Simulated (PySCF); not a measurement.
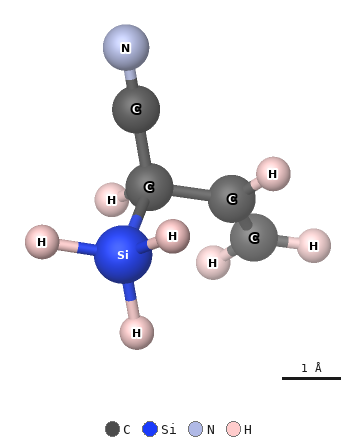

*The structure (ball-and-stick view, seen at a tilt).*

Bond lengths as drawn: C–C 1.32 to 1.49 Å, C–H 1.08 to 1.09 Å, C–N 1.14 Å, C–Si 1.93 Å and H–Si 1.46 Å.

Run report: C₄H₇NSi, NMR shielding calculation

- system: C₄H₇NSi
- method: GIAO TPSS/cc-pVDZ NMR shielding, non-relativistic, gas phase (PySCF 2.14.0)

The run did not end well. The geometry comes from this level: GFN2-xTB.

The program's output
```
final grid: 105360 points
cycle   1  E = -500.8317926087  dE =  5.222e-01  |g| = 5.225e-01  |ddm| = 7.110e+00
cycle   2  E = -500.5682097619  dE =  2.636e-01  |g| = 1.156e+00  |ddm| = 2.572e+00
cycle   3  E = -499.2450411712  dE =  1.323e+00  |g| = 2.562e+00  |ddm| = 4.913e+00
cycle   4  E = -492.6561841503  dE =  6.589e+00  |g| = 4.223e+00  |ddm| = 9.624e+00
cycle   5  E = -456.7226159277  dE =  3.593e+01  |g| = 8.141e+00  |ddm| = 5.187e+01
cycle   6  E = -443.2725097156  dE =  1.345e+01  |g| = 1.029e+01  |ddm| = 6.228e+01
cycle   7  E = -347.7998301965  dE =  9.547e+01  |g| = 1.304e+01  |ddm| = 6.607e+01
cycle   8  E = -408.8658805276  dE = -6.107e+01  |g| = 8.508e+00  |ddm| = 1.062e+02
cycle   9  E = -331.8332077087  dE =  7.703e+01  |g| = 1.072e+01  |ddm| = 1.055e+02
cycle  10  E = -396.9332400798  dE = -6.510e+01  |g| = 8.141e+00  |ddm| = 1.412e+02
cycle  11  E = -334.0545217225  dE =  6.288e+01  |g| = 1.064e+01  |ddm| = 1.417e+02
cycle  12  E = -386.3173591332  dE = -5.226e+01  |g| = 8.790e+00  |ddm| = 1.414e+02
cycle  13  E = -337.7545714389  dE =  4.856e+01  |g| = 1.052e+01  |ddm| = 1.417e+02
cycle  14  E = -378.0391887914  dE = -4.028e+01  |g| = 8.134e+00  |ddm| = 1.438e+02
cycle  15  E = -340.0750166423  dE =  3.796e+01  |g| = 1.036e+01  |ddm| = 1.433e+02
cycle  16  E = -377.6177513814  dE = -3.754e+01  |g| = 8.134e+00  |ddm| = 1.445e+02
cycle  17  E = -340.5387383394  dE =  3.708e+01  |g| = 1.035e+01  |ddm| = 1.443e+02
cycle  18  E = -377.4601111191  dE = -3.692e+01  |g| = 8.164e+00  |ddm| = 1.450e+02
cycle  19  E = -340.7148745171  dE =  3.675e+01  |g| = 1.035e+01  |ddm| = 1.449e+02
cycle  20  E = -377.3812423506  dE = -3.667e+01  |g| = 8.181e+00  |ddm| = 1.453e+02
cycle  21  E = -340.7919802162  dE =  3.659e+01  |g| = 1.035e+01  |ddm| = 1.453e+02
cycle  22  E = -377.3422769968  dE = -3.655e+01  |g| = 8.189e+00  |ddm| = 1.454e+02
cycle  23  E = -340.8278492478  dE =  3.651e+01  |g| = 1.035e+01  |ddm| = 1.454e+02
cycle  24  E = -377.3231084484  dE = -3.650e+01  |g| = 8.193e+00  |ddm| = 1.455e+02
cycle  25  E = -340.8450506788  dE =  3.648e+01  |g| = 1.035e+01  |ddm| = 1.455e+02
cycle  26  E = -377.3136768362  dE = -3.647e+01  |g| = 8.195e+00  |ddm| = 1.455e+02
cycle  27  E = -340.8534245789  dE =  3.646e+01  |g| = 1.035e+01  |ddm| = 1.455e+02
cycle  28  E = -377.3090309223  dE = -3.646e+01  |g| = 8.196e+00  |ddm| = 1.455e+02
cycle  29  E = -340.8575306677  dE =  3.645e+01  |g| = 1.035e+01  |ddm| = 1.455e+02
cycle  30  E = -377.3067402009  dE = -3.645e+01  |g| = 8.197e+00  |ddm| = 1.455e+02
cycle  31  E = -340.8595511040  dE =  3.645e+01  |g| = 1.035e+01  |ddm| = 1.455e+02
cycle  32  E = -377.3056100521  dE = -3.645e+01  |g| = 8.197e+00  |ddm| = 1.455e+02
cycle  33  E = -340.8605469687  dE =  3.645e+01  |g| = 1.035e+01  |ddm| = 1.455e+02
cycle  34  E = -377.3050522944  dE = -3.644e+01  |g| = 8.197e+00  |ddm| = 1.455e+02
cycle  35  E = -340.8610382350  dE =  3.644e+01  |g| = 1.035e+01  |ddm| = 1.455e+02
cycle  36  E = -377.3047769773  dE = -3.644e+01  |g| = 8.197e+00  |ddm| = 1.455e+02
cycle  37  E = -340.8612806789  dE =  3.644e+01  |g| = 1.035e+01  |ddm| = 1.455e+02
cycle  38  E = -377.3046410646  dE = -3.644e+01  |g| = 8.197e+00  |ddm| = 1.455e+02
cycle  39  E = -340.8614003511  dE =  3.644e+01  |g| = 1.035e+01  |ddm| = 1.455e+02
cycle  40  E = -377.3045739669  dE = -3.644e+01  |g| = 8.197e+00  |ddm| = 1.455e+02
cycle  41  E = -340.8614594280  dE =  3.644e+01  |g| = 1.035e+01  |ddm| = 1.455e+02
cycle  42  E = -377.3045408412  dE = -3.644e+01  |g| = 8.197e+00  |ddm| = 1.455e+02
cycle  43  E = -340.8614885931  dE =  3.644e+01  |g| = 1.035e+01  |ddm| = 1.455e+02
cycle  44  E = -377.3045244871  dE = -3.644e+01  |g| = 8.197e+00  |ddm| = 1.455e+02
cycle  45  E = -340.8615029918  dE =  3.644e+01  |g| = 1.035e+01  |ddm| = 1.455e+02
cycle  46  E = -377.3045164131  dE = -3.644e+01  |g| = 8.197e+00  |ddm| = 1.455e+02
cycle  47  E = -340.8615101004  dE =  3.644e+01  |g| = 1.035e+01  |ddm| = 1.455e+02
cycle  48  E = -377.3045124269  dE = -3.644e+01  |g| = 8.197e+00  |ddm| = 1.455e+02
cycle  49  E = -340.8615136099  dE =  3.644e+01  |g| = 1.035e+01  |ddm| = 1.455e+02
cycle  50  E = -377.3045104589  dE = -3.644e+01  |g| = 8.197e+00  |ddm| = 1.455e+02
cycle  51  E = -340.8615153425  dE =  3.644e+01  |g| = 1.035e+01  |ddm| = 1.455e+02
cycle  52  E = -377.3045094873  dE = -3.644e+01  |g| = 8.197e+00  |ddm| = 1.455e+02
cycle  53  E = -340.8615161980  dE =  3.644e+01  |g| = 1.035e+01  |ddm| = 1.455e+02
cycle  54  E = -377.3045090076  dE = -3.644e+01  |g| = 8.197e+00  |ddm| = 1.455e+02
cycle  55  E = -340.8615166203  dE =  3.644e+01  |g| = 1.035e+01  |ddm| = 1.455e+02
cycle  56  E = -377.3045087708  dE = -3.644e+01  |g| = 8.197e+00  |ddm| = 1.455e+02
SCF not converged, last energy = -377.3045087708
```

This output came from the following input.

The input
```
{"job": {"kind": "nmr", "xc": "TPSS", "basis": "cc-pVDZ", "pop": true, "scf": {"diis": false, "max_cycle": 56}}, "charge": 0, "multiplicity": 1}
C     -2.068138    -0.220111    -0.529400
C     -0.891974     0.379063    -0.562763
C      0.118668     0.289956     0.534370
Si     1.533157    -0.924978     0.021259
C      0.694067     1.571172     0.803873
N      1.168730     2.594386     0.999835
H     -2.764677    -0.147460    -1.346239
H     -2.383385    -0.805716     0.319299
H     -0.593129     0.965582    -1.421414
H     -0.349116    -0.079159     1.452528
H      2.161134    -0.413825    -1.193474
H      2.486444    -0.996473     1.125447
H      0.883830    -2.211950    -0.221048
```

The first line tells a small driver script what to run in PySCF; the rest is the geometry in Å.

Launched with:
```bash
OMP_NUM_THREADS=1 python <driver script> task.json out
```

What the run reported

- outcome: not converged
- total energy: −377.304509 hartree
- HOMO: −48.45 eV
- LUMO: −46.51 eV
- dipole moment: 331.31 D
- hardware: 1 CPU thread, shared host
- wall time: 68 s
- peak memory: 0.49 GiB

Some settings of this run were drawn to be unusual or wrong. The run did not converge. At least one of its steps failed, so the values that rest on that step are not results.

Hardware used: one thread of Arm Neoverse V2. The machine was shared with other jobs.
